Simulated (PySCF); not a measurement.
C5H8NS (doublet)

Input file:

```
{"job": {"kind": "epr", "basis": "pcH-1"}, "charge": 0, "multiplicity": 2}
N      3.169906     0.345002    -0.540305
C      1.967950     0.499575    -0.447748
C      1.048414    -0.337056     0.458398
C     -0.058058    -1.006128    -0.348533
C     -1.153088     0.036927    -0.545738
C     -1.403051     0.661364     0.818048
S      0.222401     0.736256     1.666104
H      1.405770     1.251620    -1.013704
H      1.672126    -1.044777     1.003039
H     -0.450512    -1.852991     0.219732
H      0.328700    -1.378214    -1.298276
H     -2.066621    -0.412261    -0.935789
H     -0.822660     0.799898    -1.253338
H     -1.811355     1.667965     0.762700
H     -2.054336     0.040810     1.433497
```

Command:

```sh
OMP_NUM_THREADS=1 python probes_run.py task.json out
```

Geometry: GFN2-xTB.

Level of theory: UKS B3LYP, pcH-1 on C H N S, non-relativistic, mean-field spin-orbit, GIAO in PySCF 2.14.0, density-fitted response routines.

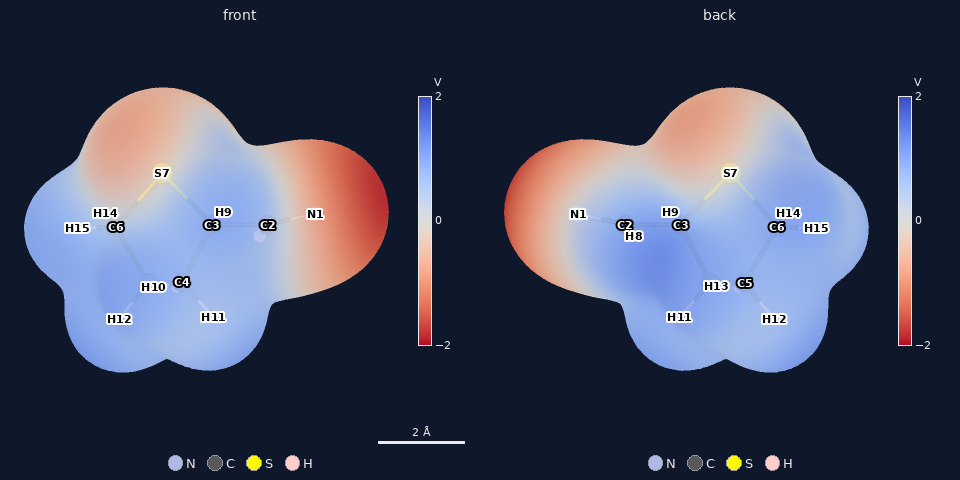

Figure 1. The molecular electrostatic potential painted on the density surface at 0.002 e/bohr³, seen from the front and from behind; the colour scale runs from red (negative) to blue (positive).

Question: Which sites attract a positive test charge, and which a negative one?

Answer: A positive charge is drawn to the negative regions and a negative charge to the positive ones. The most negative region (about −1.8 V, or −42 kcal/mol for a unit charge) lies over N1, the most positive (about +1.3 V, or +30 kcal/mol for a unit charge) over H8 and H13. N1 is the likeliest acceptor of a hydrogen bond.

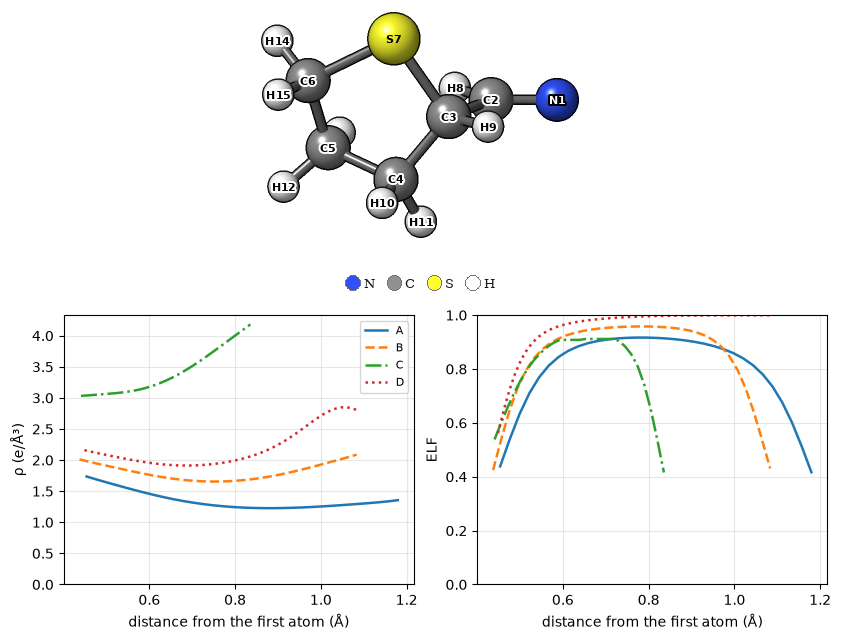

Figure 2. Total electron density and electron localisation function along straight lines between neighbouring atoms. The curves leave out the atomic cores. The structure is drawn too.

Question: Which curve belongs to which contact (C–C, C–H, C–N and C–S)? The first atom named is at distance zero.

Answer: Curve A: C–S (1.81 Å): ρ is about 1.2 e/Å³ halfway; the ELF peaks at about 0.90 between the atoms; a covalent bond. Curve B: C–C (1.52 Å): ρ is about 1.7 e/Å³ halfway; the ELF peaks at about 0.95 between the atoms: a shared electron pair. Curve C: C–N (1.22 Å): ρ is about 3.2 e/Å³ halfway; the ELF peaks at about 0.90 between the atoms (a short, multiple covalent bond). Curve D: C–H (1.09 Å): the density is about 2 e/Å³ at the midpoint; the ELF climbs to about 1 towards the hydrogen, as it does in any bond to H; an ordinary covalent bond to hydrogen.

The PySCF run behind this (15 atoms in its input) needed 63 s of wall time on one thread of Intel Xeon at 2.6 GHz, with a peak memory of 0.97 GiB. The host was shared with other jobs.
